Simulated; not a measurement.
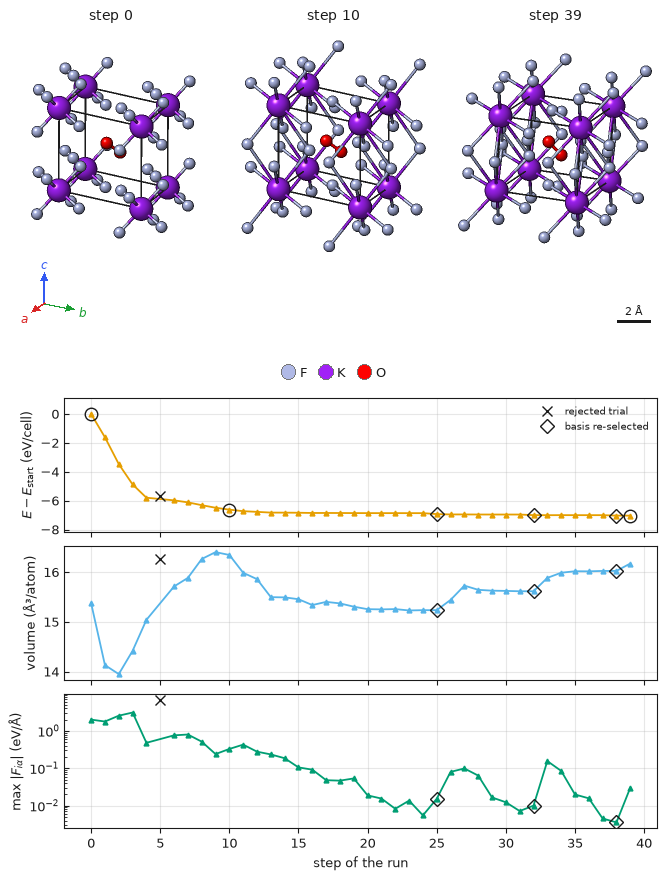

Frames of a relaxation of solid KO$_{2}$F$_{6}$ (a generated structure, set up in P-1), marked on the history of the run. A ball-and-stick model of the cell of the calculation, seen slightly off an axis.

The start is a swapped structure.

The calculation used DFT, PAW plane waves, PBE.

Input
```yaml
crystal:
  lattice:
    - [5.208463, 0.0, 0.0]
    - [-1.100174, 5.134038, 0.0]
    - [-0.058397, -1.073652, 5.175014]
  atoms:
    - { symbol: F, position: [0.306, 0.951, 0.202] }
    - { symbol: F, position: [0.694, 0.049, 0.798] }
    - { symbol: K, position: [0.0, 0.0, 0.0] }
    - { symbol: F, position: [0.227, 0.318, 0.909] }
    - { symbol: F, position: [0.773, 0.682, 0.091] }
    - { symbol: O, position: [0.459, 0.569, 0.448] }
    - { symbol: O, position: [0.541, 0.431, 0.552] }
    - { symbol: F, position: [0.083, 0.764, 0.679] }
    - { symbol: F, position: [0.917, 0.236, 0.321] }
kpoints:
  mp_grid: { grid: [4, 4, 4], shift: [0.5, 0.5, 0.0] }
magnetization:
  spin_polarized: false
scf:
  occupations: { method: fermi_dirac }
  lower_state_search: "off"
hamiltonian:
  pseudopotentials: { kind: paw }
  xc: pbe
basis:
  ecutwfc: 420
  fft_grid_basis: typed
relax:
  max_steps: 40
  cell: { p_target: 0.0 }
output:
  forces: true
  stress: true
  eigenvalues: true
  populations: true
  elf: true
  write_potential: true
  volumetric_format: npy
  dos:
    e_range: [-12, 8]
    de: 0.05
    projected: { site_lists: { F: [F], K: [K], O: [O] } }
  bader: false
checkpoint:
  read: saved_state
```

Launched with:
```bash
dft run input.yaml --threads 2 --pin off --max-ram 3584MiB --backend cpu --events-out ev --progress --plain --runs-dir out
```

What happens along the run?

Answer. The relaxation stopped without meeting its thresholds, so the last structure isn't shown to be converged. Over 35 accepted moves (39 points after the start) the energy falls by 7.035 eV per cell of the calculation. The largest force component goes from 2 to 0.03 eV/Å. Pressure: 7.66 GPa at the start and 0.04 GPa at the end. The line search rejected the trial step at point 5 of the run, counted from 0. At 3 points the geometry stayed and the basis and grid were re-selected for the new cell (energy shift of 66.2 meV per cell of the calculation at most each time). The largest moves relative to the cell, 1.41 Å, are those of F1 and F2. F1 goes roughly along [−1 1 3]. By element the largest moves are F 1.41 Å, O 0.31 Å. K stays in place. The drawn cell changes as follows: a 5.208 → 6.221 Å (+19.4 %), b 5.251 → 5.036 Å (−4.1 %), c 5.286 → 4.896 Å (−7.4 %), α 101.3° → 95.4°, β 90.6° → 85.9°, γ 102.1° → 107.4°; the volume changes by +5.2 %. Some distances before and after: F1–K3 4.505 → 2.957 Å, F8–F9 2.986 → 1.579 Å, K3–F8 2.004 → 2.973 Å, F1–K3 (another image) 1.997 → 2.840 Å. New near contacts form: F1–K3 (4.50 → 2.96 Å), F2–K3 (4.50 → 2.96 Å). Bond angles that change, for instance: F1–K3–F8 92.4° → 119.9°, F1–K3–F9 87.6° → 60.1°, F1–K3–F5 91.0° → 103.7°. The space group stays P-1 (No. 2). Energy changes below include the shifts from bases selected anew. From step 0 to 10: F atoms move most (1.17 Å), volume +6.3 %, energy −6.621 eV per cell of the calculation. From step 10 to 39: F atoms move most (0.61 Å), volume −1.1 %, energy −0.414 eV per cell of the calculation.

```
step  E − E(0), meV/atom  largest force component, eV/Å  pressure, GPa  volume, Å³/atom                      note
   0                0.00                         2.0009           7.66           15.376                          
   1             -179.28                         1.7803           7.25           14.132                          
   2             -385.15                         2.5517           4.28           13.952                          
   3             -541.67                         3.0961           1.64           14.420                          
   4             -643.82                         0.4796           2.21           15.042                          
   5             -631.64                         6.5294           4.26           16.258                  rejected
   6             -664.21                         0.7608           0.47           15.713                          
   7             -679.61                         0.7992           0.35           15.886                          
   8             -701.23                         0.5147          -0.09           16.265                          
   9             -720.96                         0.2396          -0.45           16.403                          
  10             -735.64                         0.3287          -1.47           16.346                          
  12             -752.67                         0.2777          -0.34           15.860                          
  13             -758.32                         0.2345           0.06           15.498                          
  15             -759.47                         0.1054          -0.16           15.457                          
  16             -761.23                         0.0917           0.17           15.339                          
  18             -761.51                         0.0466          -0.05           15.373                          
  19             -762.05                         0.0535          -0.08           15.306                          
  21             -762.40                         0.0155           0.03           15.252                          
  22             -762.40                         0.0082          -0.02           15.258                          
  24             -762.51                         0.0055           0.00           15.237                          
  25             -769.87                         0.0153           0.70           15.237  same geometry, new basis
  27             -772.44                         0.0988          -0.20           15.730                          
  28             -773.02                         0.0636           0.00           15.646                          
  30             -773.19                         0.0123          -0.01           15.624                          
  31             -773.22                         0.0072           0.01           15.616                          
  33             -778.24                         0.1556           0.02           15.886                          
  34             -777.86                         0.0850           0.22           15.989                          
  36             -778.04                         0.0157           0.02           16.017                          
  37             -778.00                         0.0045           0.01           16.025                          
  39             -781.65                         0.0302           0.04           16.174
```

Run time: the run behind this (9 atoms in its input) lasted 4.2 min of wall time on 2 threads (processor not recorded). The program was a development build.
